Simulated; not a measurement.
**C$_{2}$H$_{7}$AlBF: molecular dynamics (part 2 of 5)**

Continued. System: C$_{2}$H$_{7}$AlBF. Method: UKS B3LYP-D4/STO-3G. It belongs to a series of runs on one base structure; here: dynamics from the start.

Geometry of the input (Å):
```
C  -1.1968  0.7302  -0.3897
C  0.0152  -0.2585  -0.3872
Al 0.1636  -1.2035  1.2959
B  1.4005  0.4104  -0.6363
F  1.5947  1.7016  -0.4382
H  -1.0572  1.5289  0.3562
H  -2.1492  0.2247  -0.1579
H  -1.3211  1.2175  -1.3711
H  -0.1380  -1.0461  -1.1442
H  0.6794  -2.6117  1.3038
H  -0.2502  -0.5064  2.5581
H  2.3362  -0.2423  -0.9554
```

### Output, continued
```
md step   100: t =    25.00 fs  T =   159.8 K  F+E_penalty+E_count = -12027.45748256 eV  E_kin = 0.206609 eV  conserved = -12027.34580979 eV  (22 SCF iters)
md step   101: t =    25.25 fs  T =   165.6 K  F+E_penalty+E_count = -12027.46343948 eV  E_kin = 0.214106 eV  conserved = -12027.34583837 eV  (22 SCF iters)
md step   102: t =    25.50 fs  T =   169.8 K  F+E_penalty+E_count = -12027.46722905 eV  E_kin = 0.219461 eV  conserved = -12027.34585369 eV  (22 SCF iters)
md step   103: t =    25.75 fs  T =   172.1 K  F+E_penalty+E_count = -12027.46858990 eV  E_kin = 0.222396 eV  conserved = -12027.34585384 eV  (21 SCF iters)
md step   104: t =    26.00 fs  T =   172.4 K  F+E_penalty+E_count = -12027.46750195 eV  E_kin = 0.222873 eV  conserved = -12027.34583865 eV  (22 SCF iters)
md step   105: t =    26.25 fs  T =   171.1 K  F+E_penalty+E_count = -12027.46419261 eV  E_kin = 0.221103 eV  conserved = -12027.34580873 eV  (22 SCF iters)
md step   106: t =    26.50 fs  T =   168.3 K  F+E_penalty+E_count = -12027.45911911 eV  E_kin = 0.217527 eV  conserved = -12027.34576742 eV  (22 SCF iters)
md step   107: t =    26.75 fs  T =   164.6 K  F+E_penalty+E_count = -12027.45291992 eV  E_kin = 0.212774 eV  conserved = -12027.34571924 eV  (22 SCF iters)
md step   108: t =    27.00 fs  T =   160.6 K  F+E_penalty+E_count = -12027.44634377 eV  E_kin = 0.207583 eV  conserved = -12027.34566980 eV  (22 SCF iters)
md step   109: t =    27.25 fs  T =   156.8 K  F+E_penalty+E_count = -12027.44016183 eV  E_kin = 0.202724 eV  conserved = -12027.34562500 eV  (22 SCF iters)
md step   110: t =    27.50 fs  T =   153.9 K  F+E_penalty+E_count = -12027.43507465 eV  E_kin = 0.198898 eV  conserved = -12027.34559024 eV  (21 SCF iters)
md step   111: t =    27.75 fs  T =   152.1 K  F+E_penalty+E_count = -12027.43162687 eV  E_kin = 0.196658 eV  conserved = -12027.34556962 eV  (21 SCF iters)
md step   112: t =    28.00 fs  T =   151.9 K  F+E_penalty+E_count = -12027.43014208 eV  E_kin = 0.196336 eV  conserved = -12027.34556530 eV  (21 SCF iters)
md step   113: t =    28.25 fs  T =   153.2 K  F+E_penalty+E_count = -12027.43068769 eV  E_kin = 0.198013 eV  conserved = -12027.34557720 eV  (21 SCF iters)
md step   114: t =    28.50 fs  T =   155.9 K  F+E_penalty+E_count = -12027.43307433 eV  E_kin = 0.201512 eV  conserved = -12027.34560320 eV  (21 SCF iters)
md step   115: t =    28.75 fs  T =   159.7 K  F+E_penalty+E_count = -12027.43688836 eV  E_kin = 0.206432 eV  conserved = -12027.34563925 eV  (24 SCF iters)
md step   116: t =    29.00 fs  T =   164.2 K  F+E_penalty+E_count = -12027.44155199 eV  E_kin = 0.212207 eV  conserved = -12027.34568052 eV  (21 SCF iters)
md step   117: t =    29.25 fs  T =   168.8 K  F+E_penalty+E_count = -12027.44639893 eV  E_kin = 0.218175 eV  conserved = -12027.34572181 eV  (21 SCF iters)
md step   118: t =    29.50 fs  T =   173.0 K  F+E_penalty+E_count = -12027.45075527 eV  E_kin = 0.223664 eV  conserved = -12027.34575860 eV  (21 SCF iters)
md step   119: t =    29.75 fs  T =   176.4 K  F+E_penalty+E_count = -12027.45401282 eV  E_kin = 0.228066 eV  conserved = -12027.34578720 eV  (21 SCF iters)
md step   120: t =    30.00 fs  T =   178.6 K  F+E_penalty+E_count = -12027.45568790 eV  E_kin = 0.230889 eV  conserved = -12027.34580538 eV  (21 SCF iters)
md step   121: t =    30.25 fs  T =   179.3 K  F+E_penalty+E_count = -12027.45545942 eV  E_kin = 0.231806 eV  conserved = -12027.34581205 eV  (21 SCF iters)
md step   122: t =    30.50 fs  T =   178.4 K  F+E_penalty+E_count = -12027.45318634 eV  E_kin = 0.230664 eV  conserved = -12027.34580766 eV  (21 SCF iters)
md step   123: t =    30.75 fs  T =   176.0 K  F+E_penalty+E_count = -12027.44890443 eV  E_kin = 0.227492 eV  conserved = -12027.34579346 eV  (21 SCF iters)
md step   124: t =    31.00 fs  T =   172.1 K  F+E_penalty+E_count = -12027.44280780 eV  E_kin = 0.222473 eV  conserved = -12027.34577149 eV  (21 SCF iters)
md step   125: t =    31.25 fs  T =   167.0 K  F+E_penalty+E_count = -12027.43521844 eV  E_kin = 0.215922 eV  conserved = -12027.34574405 eV  (21 SCF iters)
md step   126: t =    31.50 fs  T =   161.1 K  F+E_penalty+E_count = -12027.42654921 eV  E_kin = 0.208248 eV  conserved = -12027.34571372 eV  (21 SCF iters)
md step   127: t =    31.75 fs  T =   154.7 K  F+E_penalty+E_count = -12027.41726348 eV  E_kin = 0.199910 eV  conserved = -12027.34568298 eV  (21 SCF iters)
md step   128: t =    32.00 fs  T =   148.1 K  F+E_penalty+E_count = -12027.40783528 eV  E_kin = 0.191383 eV  conserved = -12027.34565411 eV  (21 SCF iters)
md step   129: t =    32.25 fs  T =   141.7 K  F+E_penalty+E_count = -12027.39871207 eV  E_kin = 0.183113 eV  conserved = -12027.34562911 eV  (21 SCF iters)
md step   130: t =    32.50 fs  T =   135.8 K  F+E_penalty+E_count = -12027.39028200 eV  E_kin = 0.175494 eV  conserved = -12027.34560963 eV  (21 SCF iters)
md step   131: t =    32.75 fs  T =   130.6 K  F+E_penalty+E_count = -12027.38284693 eV  E_kin = 0.168831 eV  conserved = -12027.34559687 eV  (22 SCF iters)
md step   132: t =    33.00 fs  T =   126.4 K  F+E_penalty+E_count = -12027.37660230 eV  E_kin = 0.163325 eV  conserved = -12027.34559159 eV  (22 SCF iters)
md step   133: t =    33.25 fs  T =   123.1 K  F+E_penalty+E_count = -12027.37162450 eV  E_kin = 0.159059 eV  conserved = -12027.34559405 eV  (22 SCF iters)
md step   134: t =    33.50 fs  T =   120.7 K  F+E_penalty+E_count = -12027.36786669 eV  E_kin = 0.155992 eV  conserved = -12027.34560394 eV  (22 SCF iters)
md step   135: t =    33.75 fs  T =   119.1 K  F+E_penalty+E_count = -12027.36516354 eV  E_kin = 0.153967 eV  conserved = -12027.34562039 eV  (22 SCF iters)
md step   136: t =    34.00 fs  T =   118.1 K  F+E_penalty+E_count = -12027.36324524 eV  E_kin = 0.152719 eV  conserved = -12027.34564196 eV  (21 SCF iters)
md step   137: t =    34.25 fs  T =   117.5 K  F+E_penalty+E_count = -12027.36176095 eV  E_kin = 0.151902 eV  conserved = -12027.34566667 eV  (22 SCF iters)
md step   138: t =    34.50 fs  T =   116.9 K  F+E_penalty+E_count = -12027.36031100 eV  E_kin = 0.151121 eV  conserved = -12027.34569205 eV  (25 SCF iters)
md step   139: t =    34.75 fs  T =   116.0 K  F+E_penalty+E_count = -12027.35848665 eV  E_kin = 0.149968 eV  conserved = -12027.34571535 eV  (21 SCF iters)
md step   140: t =    35.00 fs  T =   114.6 K  F+E_penalty+E_count = -12027.35591477 eV  E_kin = 0.148073 eV  conserved = -12027.34573350 eV  (21 SCF iters)
md step   141: t =    35.25 fs  T =   112.3 K  F+E_penalty+E_count = -12027.35230495 eV  E_kin = 0.145142 eV  conserved = -12027.34574380 eV  (21 SCF iters)
md step   142: t =    35.50 fs  T =   109.1 K  F+E_penalty+E_count = -12027.34749320 eV  E_kin = 0.141010 eV  conserved = -12027.34574396 eV  (21 SCF iters)
md step   143: t =    35.75 fs  T =   105.0 K  F+E_penalty+E_count = -12027.34147779 eV  E_kin = 0.135671 eV  conserved = -12027.34573255 eV  (21 SCF iters)
md step   144: t =    36.00 fs  T =   100.0 K  F+E_penalty+E_count = -12027.33444124 eV  E_kin = 0.129303 eV  conserved = -12027.34570936 eV  (22 SCF iters)
md step   145: t =    36.25 fs  T =    94.6 K  F+E_penalty+E_count = -12027.32675294 eV  E_kin = 0.122270 eV  conserved = -12027.34567557 eV  (22 SCF iters)
md step   146: t =    36.50 fs  T =    89.0 K  F+E_penalty+E_count = -12027.31894897 eV  E_kin = 0.115103 eV  conserved = -12027.34563400 eV  (22 SCF iters)
md step   147: t =    36.75 fs  T =    83.9 K  F+E_penalty+E_count = -12027.31168754 eV  E_kin = 0.108458 eV  conserved = -12027.34558900 eV  (22 SCF iters)
these checks for a lower state are left out or cut short: starts, cluster_reference, orbital_swaps, neighbouring_geometries, increment
519 factors; integrals over basis functions are off by at most 2.3e-5 eV
mean field -12026.93721231 eV, -441.9817904014 hartree, gradient 2.2e-5 eV, S^2 0.000000; 0 other end points of the search recorded, 0 dependent functions left out
the calculation of the forces begins
reference -12026.93740598 eV, -441.9817975187 hartree; 23, 23 occupied and 13, 13 virtual orbitals, 519 factors
519 factors; integrals over basis functions are off by at most 2.3e-5 eV
mean field evaluation 992: about -12026.9372 eV, gradient 2.2e-5 eV
mean field -12026.93721231 eV, -441.9817904014 hartree, gradient 2.2e-5 eV, S^2 0.000000; 1 other end points of the search recorded, 0 dependent functions left out
the calculation of the forces begins
reference -12026.93740598 eV, -441.9817975187 hartree; 23, 23 occupied and 13, 13 virtual orbitals, 519 factors
md step   148: t =    37.00 fs  T =    79.7 K  F+E_penalty+E_count = -12027.30568214 eV  E_kin = 0.103046 eV  conserved = -12027.34554564 eV  (25 SCF iters)
```

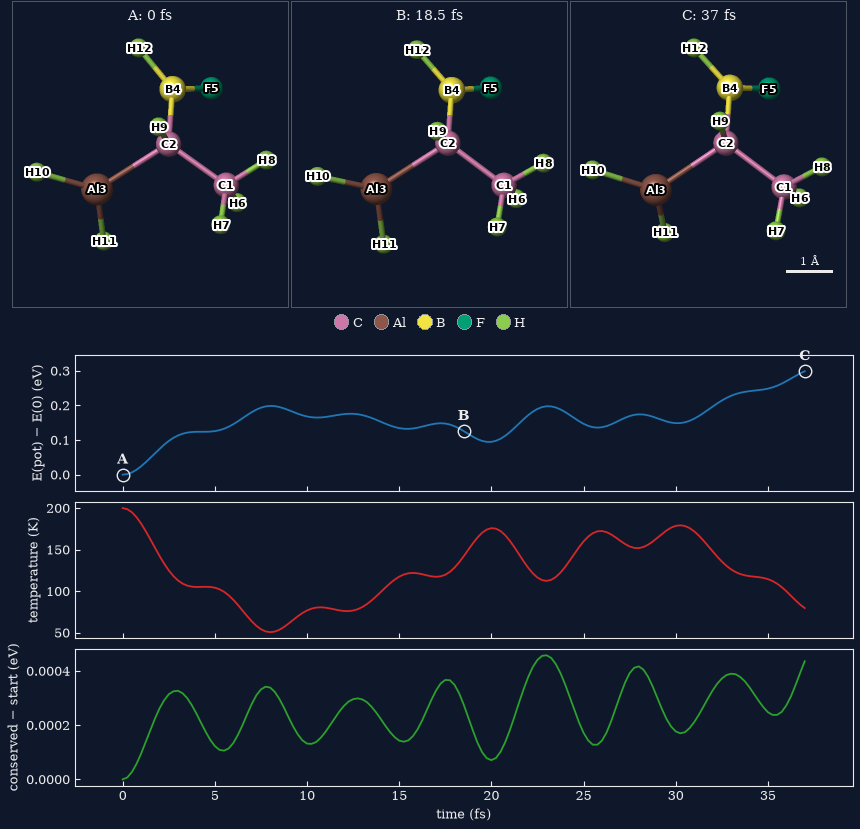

Frames of the molecular dynamics (ball-and-stick, seen at a tilt) above the curves, on which the letters mark them. The trajectory kept here has 149 frames over 37 fs. The temperature starts at 200 K, ranges from 51 to 200 K and averages 144 K over the second half. The potential energy ends 0.299 eV above its first value. The conserved quantity stays within 0.00046 eV. After an unweighted best fit of the last frame on the first, the root-mean-square displacement is 0.13 Å, and H8 has moved furthest (0.23 Å).

```
Total energy: -12027.30587581 eV, -441.9953385351 hartree
Atom 0 at    -1.224859     0.720350    -0.367509 Å, force     1.190964    -0.570900    -0.614576 eV/Å
Atom 1 at     0.057977    -0.249648    -0.374386 Å, force    -1.040418     0.837000    -0.078515 eV/Å
Atom 2 at     0.133115    -1.204919     1.277810 Å, force     1.365384    -0.946106    -0.327393 eV/Å
Atom 3 at     1.449634     0.418539    -0.628935 Å, force    -0.700631    -1.149516     0.447789 eV/Å
Atom 4 at     1.584283     1.689388    -0.441516 Å, force     0.647392     1.609823     0.041531 eV/Å
Atom 5 at    -1.021782     1.592756     0.234530 Å, force     0.354334     0.934177     0.277867 eV/Å
Atom 6 at    -2.118634     0.299479     0.075917 Å, force    -0.551786    -0.820418     0.278452 eV/Å
Atom 7 at    -1.521401     1.042526    -1.379403 Å, force     0.263648     0.079440     0.004374 eV/Å
Atom 8 at    -0.018758    -0.933091    -1.203154 Å, force    -0.481993    -1.049268    -0.605442 eV/Å
Atom 9 at     0.781477    -2.601847     1.342291 Å, force    -0.647534     0.647341    -0.026582 eV/Å
Atom 10 at    -0.071510    -0.378491     2.475340 Å, force    -0.396307     0.196575     0.694305 eV/Å
Atom 11 at     2.381033    -0.263951    -0.905167 Å, force    -0.003053     0.231852    -0.091809 eV/Å
Dipole moment:    -0.210205    -0.115891     0.070867 e Å
```

### Trajectory as extended XYZ (Å, eV, eV/Å), 63 of the 149 frames kept, from step=0 to step=148
```
12
Properties=species:S:1:pos:R:3:forces:R:3 step=0 time_fs=0.0 energy=-12027.60450 temperature=200.0
C    -1.1968    0.7302   -0.3897   -0.0032   0.0008  -0.0049
C     0.0152   -0.2585   -0.3872    0.0076   0.0030   0.0045
Al    0.1636   -1.2035    1.2959   -0.0034  -0.0015  -0.0014
B     1.4005    0.4104   -0.6363   -0.0021   0.0028   0.0042
F     1.5947    1.7016   -0.4382   -0.0001  -0.0030  -0.0031
H    -1.0572    1.5289    0.3562    0.0003  -0.0004  -0.0008
H    -2.1492    0.2247   -0.1579    0.0013   0.0007   0.0004
H    -1.3211    1.2175   -1.3711   -0.0006  -0.0016   0.0037
H    -0.1380   -1.0461   -1.1442   -0.0010  -0.0003   0.0015
H     0.6794   -2.6117    1.3038   -0.0023   0.0048   0.0032
H    -0.2502   -0.5064    2.5581    0.0044  -0.0054  -0.0077
H     2.3362   -0.2423   -0.9554   -0.0010   0.0001   0.0004
12
Properties=species:S:1:pos:R:3:forces:R:3 step=2 time_fs=0.5 energy=-12027.59799 temperature=195.0
C    -1.1977    0.7297   -0.3897   -0.0884   0.0860   0.1817
C     0.0152   -0.2597   -0.3876   -0.0086  -0.1783  -0.2264
Al    0.1646   -1.2033    1.2963   -0.1587   0.2043   0.0645
B     1.3983    0.4101   -0.6362    0.0974   0.0702   0.0379
F     1.5954    1.7022   -0.4382   -0.0196  -0.0581  -0.0189
H    -1.0465    1.5360    0.3564   -0.0812  -0.2297  -0.1420
H    -2.1551    0.2215   -0.1514    0.2199   0.1650  -0.0630
H    -1.3199    1.2229   -1.3694   -0.0339  -0.0655   0.0087
H    -0.1239   -1.0513   -1.1559   -0.0406   0.2194   0.2475
H     0.6669   -2.6080    1.2943    0.0751  -0.1568   0.0311
H    -0.2629   -0.5042    2.5604    0.0673  -0.0756  -0.1209
H     2.3357   -0.2441   -0.9516   -0.0287   0.0192  -0.0003
12
Properties=species:S:1:pos:R:3:forces:R:3 step=5 time_fs=1.2 energy=-12027.56859 temperature=172.3
C    -1.1990    0.7289   -0.3895   -0.1643   0.1999   0.4086
C     0.0152   -0.2616   -0.3883   -0.0166  -0.3939  -0.5233
Al    0.1662   -1.2029    1.2969   -0.3775   0.4876   0.1499
B     1.3951    0.4096   -0.6361    0.2402   0.1681   0.0880
F     1.5963    1.7030   -0.4383   -0.0491  -0.1377  -0.0415
H    -1.0310    1.5455    0.3561   -0.1979  -0.5239  -0.3095
H    -2.1628    0.2175   -0.1420    0.4902   0.3733  -0.1469
H    -1.3183    1.2307   -1.3667   -0.0816  -0.1569   0.0150
H    -0.1030   -1.0579   -1.1721   -0.1167   0.4922   0.5659
H     0.6486   -2.6034    1.2804    0.1801  -0.3836   0.0689
H    -0.2817   -0.5011    2.5633    0.1589  -0.1706  -0.2725
H     2.3347   -0.2468   -0.9460   -0.0656   0.0456  -0.0026
12
Properties=species:S:1:pos:R:3:forces:R:3 step=7 time_fs=1.8 energy=-12027.54259 temperature=152.3
C    -1.2000    0.7285   -0.3893   -0.1667   0.2569   0.5050
C     0.0152   -0.2630   -0.3889   -0.0114  -0.4802  -0.6675
Al    0.1672   -1.2026    1.2974   -0.5052   0.6403   0.1899
B     1.3929    0.4094   -0.6360    0.3270   0.2304   0.1214
F     1.5969    1.7035   -0.4383   -0.0688  -0.1871  -0.0554
H    -1.0212    1.5503    0.3550   -0.2655  -0.6671  -0.3767
H    -2.1666    0.2159   -0.1362    0.6116   0.4742  -0.1892
H    -1.3174    1.2355   -1.3649   -0.1107  -0.2125   0.0170
H    -0.0893   -1.0609   -1.1814   -0.1782   0.6166   0.7235
H     0.6369   -2.6014    1.2712    0.2378  -0.5087   0.0915
H    -0.2938   -0.4995    2.5644    0.2147  -0.2226  -0.3539
H     2.3338   -0.2485   -0.9422   -0.0845   0.0600  -0.0056
12
Properties=species:S:1:pos:R:3:forces:R:3 step=10 time_fs=2.5 energy=-12027.50711 temperature=125.1
C    -1.2014    0.7279   -0.3889   -0.0879   0.3027   0.5497
C     0.0151   -0.2653   -0.3901    0.0079  -0.5057  -0.7822
Al    0.1685   -1.2021    1.2980   -0.6579   0.7867   0.2137
B     1.3899    0.4091   -0.6358    0.4389   0.3179   0.1716
F     1.5979    1.7042   -0.4384   -0.0977  -0.2533  -0.0737
H    -1.0077    1.5545    0.3516   -0.3423  -0.7821  -0.3976
H    -2.1695    0.2157   -0.1283    0.6859   0.5558  -0.2244
H    -1.3166    1.2417   -1.3621   -0.1488  -0.2843   0.0139
H    -0.0697   -1.0627   -1.1920   -0.2817   0.6992   0.8567
H     0.6204   -2.6006    1.2579    0.2988  -0.6330   0.1229
H    -0.3109   -0.4982    2.5644    0.2858  -0.2784  -0.4371
H     2.3322   -0.2507   -0.9366   -0.1010   0.0745  -0.0136
12
Properties=species:S:1:pos:R:3:forces:R:3 step=12 time_fs=3.0 energy=-12027.49126 temperature=113.0
C    -1.2024    0.7276   -0.3884    0.0192   0.3024   0.5098
C     0.0151   -0.2669   -0.3910    0.0254  -0.4497  -0.7850
Al    0.1694   -1.2016    1.2985   -0.7293   0.8173   0.2010
B     1.3880    0.4090   -0.6356    0.4993   0.3714   0.2051
F     1.5985    1.7047   -0.4384   -0.1163  -0.2908  -0.0838
H    -0.9997    1.5550    0.3481   -0.3733  -0.7867  -0.3565
H    -2.1694    0.2172   -0.1237    0.6593   0.5609  -0.2264
H    -1.3165    1.2450   -1.3602   -0.1699  -0.3224   0.0065
H    -0.0574   -1.0618   -1.1965   -0.3546   0.6808   0.8708
H     0.6103   -2.6020    1.2494    0.3205  -0.6635   0.1430
H    -0.3215   -0.4982    2.5632    0.3222  -0.2986  -0.4631
H     2.3308   -0.2519   -0.9328   -0.1027   0.0789  -0.0214
12
Properties=species:S:1:pos:R:3:forces:R:3 step=14 time_fs=3.5 energy=-12027.48298 temperature=106.7
C    -1.2034    0.7273   -0.3879    0.1662   0.2758   0.4159
C     0.0151   -0.2686   -0.3921    0.0440  -0.3358  -0.7273
Al    0.1702   -1.2011    1.2990   -0.7749   0.7900   0.1631
B     1.3862    0.4090   -0.6354    0.5474   0.4199   0.2381
F     1.5990    1.7051   -0.4385   -0.1340  -0.3221  -0.0919
H    -0.9926    1.5537    0.3438   -0.3859  -0.7335  -0.2729
H    -2.1677    0.2200   -0.1196    0.5729   0.5268  -0.2106
H    -1.3168    1.2475   -1.3583   -0.1870  -0.3513  -0.0061
H    -0.0460   -1.0593   -1.1990   -0.4275   0.6040   0.8238
H     0.6010   -2.6050    1.2413    0.3270  -0.6481   0.1633
H    -0.3314   -0.4988    2.5608    0.3486  -0.3044  -0.4641
H     2.3292   -0.2530   -0.9292   -0.0968   0.0787  -0.0312
12
Properties=species:S:1:pos:R:3:forces:R:3 step=17 time_fs=4.2 energy=-12027.48053 temperature=105.2
C    -1.2048    0.7270   -0.3869    0.4464   0.1869   0.1863
C     0.0151   -0.2713   -0.3941    0.0695  -0.0644  -0.5317
Al    0.1712   -1.2002    1.2997   -0.7966   0.6434   0.0581
B     1.3838    0.4092   -0.6350    0.5968   0.4808   0.2847
F     1.5999    1.7056   -0.4386   -0.1583  -0.3558  -0.1000
H    -0.9837    1.5484    0.3363   -0.3694  -0.5528  -0.0784
H    -2.1627    0.2265   -0.1144    0.3431   0.4084  -0.1551
H    -1.3181    1.2497   -1.3554   -0.2047  -0.3755  -0.0350
H    -0.0308   -1.0530   -1.1991   -0.5308   0.3866   0.6439
H     0.5884   -2.6123    1.2298    0.3112  -0.5426   0.1950
H    -0.3446   -0.5012    2.5552    0.3674  -0.2856  -0.4188
H     2.3263   -0.2542   -0.9238   -0.0745   0.0706  -0.0489
```

The B3LYP-D4/STO-3G dynamics run behind this (12 atoms in its input) took 8.3 min (wall time) on one thread of Arm Neoverse V1, with a peak memory of 0.13 GiB. Launch command: `dft run input.yaml --threads 1 --pin off --max-ram 2048MiB --backend cpu --events-out ev --progress --plain --runs-dir out`. The host was shared, and the program was a development build.
